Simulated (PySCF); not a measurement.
The calculation's input:

```
{"job": {"kind": "nmr", "xc": "PBE0", "basis": "pcSseg-1"}, "charge": 0, "multiplicity": 1}
B      2.531887     1.396191    -0.110254
C      3.301276     0.091206     0.277051
C      2.439158    -1.167928     0.376917
C      1.073923    -0.891479     0.997982
C      0.253395     0.123591     0.199644
C     -1.139968     0.281945     0.762569
C     -2.221276    -0.695783     0.413379
C     -2.272295     0.706386    -0.123335
C      0.983075     1.467091     0.092280
H      3.147622     2.390777    -0.439913
H      3.694359     0.361362     1.284161
H      4.212915    -0.063709    -0.323794
H      2.958222    -1.957951     0.944932
H      2.285410    -1.581548    -0.636002
H      0.500759    -1.829049     1.086097
H      1.202566    -0.515840     2.031356
H      0.144142    -0.282086    -0.825253
H     -1.159724     0.675081     1.787131
H     -2.938874    -0.985071     1.185483
H     -1.968880    -1.499455    -0.285321
H     -2.053700     0.852886    -1.185614
H     -3.025261     1.391093     0.275451
H      0.482710     2.151970    -0.612702
H      0.910160     1.998906     1.069513
```

Launched as:

```sh
OMP_NUM_THREADS=1 python probes_run.py task.json out
```

Geometry: PBE0-D3(BJ)/def2-SVP.

Theory: PySCF 2.14.0, PBE0/pcSseg-1, SCF density, gas phase, non-relativistic.

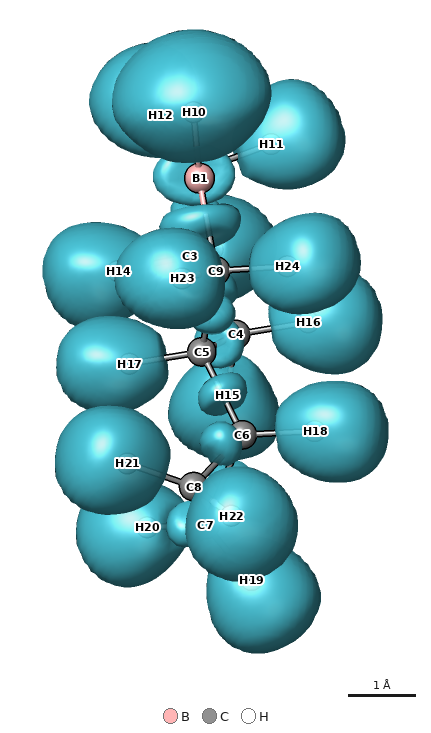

C$_{8}$H$_{15}$B. Isosurface of the ELF at 0.85 (cyan), seen at an oblique angle. Core shells and regions of very low density are left out.

> Identify the bonds, lone pairs and shells in this picture.

The ELF exceeds this value in two regions between bonded B–C atoms (shared pairs), eight regions between bonded C–C atoms (shared pairs) and 15 regions around hydrogen nuclei.

Values along some short contacts:
C–C (1.50 Å): the ELF peaks at about 0.90 between the atoms: a shared electron pair. C–B (1.56 Å): the ELF peaks at about 1 between the atoms (a shared electron pair).

Timing: the PBE0/pcSseg-1 NMR shielding run behind this (24 atoms in its input) took 46 s on one thread of Arm Neoverse V2, with a peak memory of 1.1 GiB. The host was shared with other jobs, which can slow a run.
